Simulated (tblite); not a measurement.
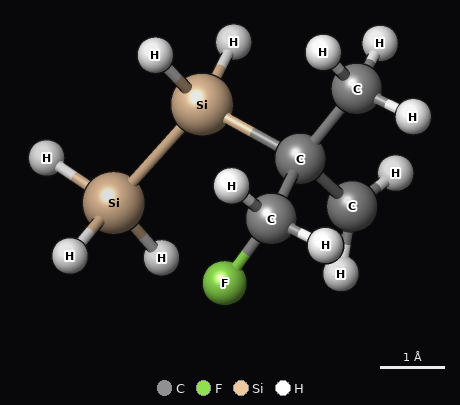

C₄H₁₂FSi₂ (multiplicity 2), before the relaxation. A ball-and-stick model, seen from a free direction.

Level of theory: tblite 0.8.0, GFN2-xTB geometry optimisation, gas phase.

```xyz
19

C    -0.4604   -0.7962   -1.5331
C    -0.7200   -0.0697   -0.2273
C    -2.0820   -0.5367    0.3287
C    -0.7863    1.4617   -0.4492
F     0.3718    1.8982   -0.9906
Si    0.6751   -0.5202    1.0802
Si    2.7743    0.0968    0.3425
H     0.0925   -0.3024   -2.3261
H    -0.7221   -1.8445   -1.6528
H    -2.8976   -0.3086   -0.3837
H    -2.1196   -1.6155    0.5127
H    -2.3434   -0.0326    1.2693
H    -1.6026    1.7228   -1.1161
H    -0.9330    2.0025    0.4927
H     0.3394    0.1698    2.3670
H     0.6192   -1.9875    1.3429
H     3.8077   -0.4242    1.2861
H     2.9221    1.5671    0.3028
H     3.0552   -0.4714   -0.9943
```

Predict the outcome.

Answer. The energy falls by 0.213 eV in 106 geometry steps. The atom that moves furthest after the best rigid fit is H17 (0.44 Å). Largest moves by element: H 0.44 Å, C 0.18 Å, F 0.15 Å, Si 0.08 Å. Among the contacts that change: C1–C2 1.517 → 1.452 Å, C2–C4 1.549 → 1.523 Å, C4–F5 1.351 → 1.377 Å, Si6–H16 1.492 → 1.470 Å. Bond angles that change, for instance: C1–C2–Si6 110.0° → 102.7°, C2–Si6–H16 108.4° → 102.3°, Si7–Si6–H16 110.7° → 115.8°. Cost: 0.85 s on 1 thread of Arm Neoverse V1 (shared host).

History of the run:

```tsv
step	E − E(0), eV
0	0.0000
1	-0.0828
2	-0.1233
3	-0.1353
4	-0.1504
5	-0.1603
6	-0.1685
7	-0.1741
8	-0.1787
9	-0.1825
10	-0.1857
15	-0.1969
20	-0.2009
25	-0.2043
30	-0.2058
35	-0.2072
40	-0.2081
45	-0.2085
50	-0.2088
55	-0.2093
61	-0.2100
66	-0.2104
71	-0.2108
76	-0.2113
81	-0.2118
86	-0.2124
91	-0.2129
96	-0.2131
101	-0.2132
106	-0.2134
```

Final geometry:

```xyz
19

C    -0.3495   -0.8289   -1.3954
C    -0.7684   -0.0768   -0.2261
C    -2.1054   -0.5383    0.3420
C    -0.8234    1.4238   -0.4786
F     0.4066    1.9209   -0.8474
Si    0.6668   -0.4529    1.0668
Si    2.7540    0.1113    0.2655
H     0.2860   -0.3809   -2.1337
H    -0.6350   -1.8547   -1.5170
H    -2.9135   -0.3054   -0.3522
H    -2.0937   -1.6127    0.5008
H    -2.3175   -0.0524    1.2922
H    -1.5138    1.6688   -1.2950
H    -1.1179    1.9657    0.4264
H     0.2725    0.2381    2.3144
H     0.4573   -1.8781    1.3621
H     3.7532   -0.7144    0.9562
H     3.1067    1.5043    0.5385
H     2.9253   -0.1278   -1.1680
```

After the run, drawn alike:

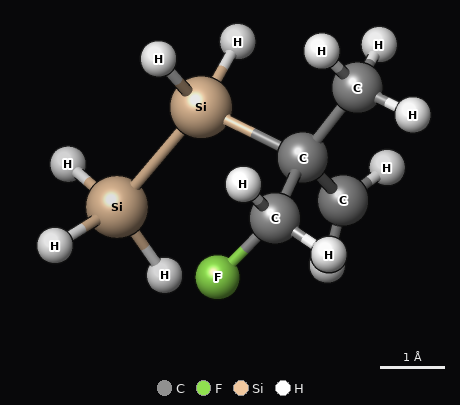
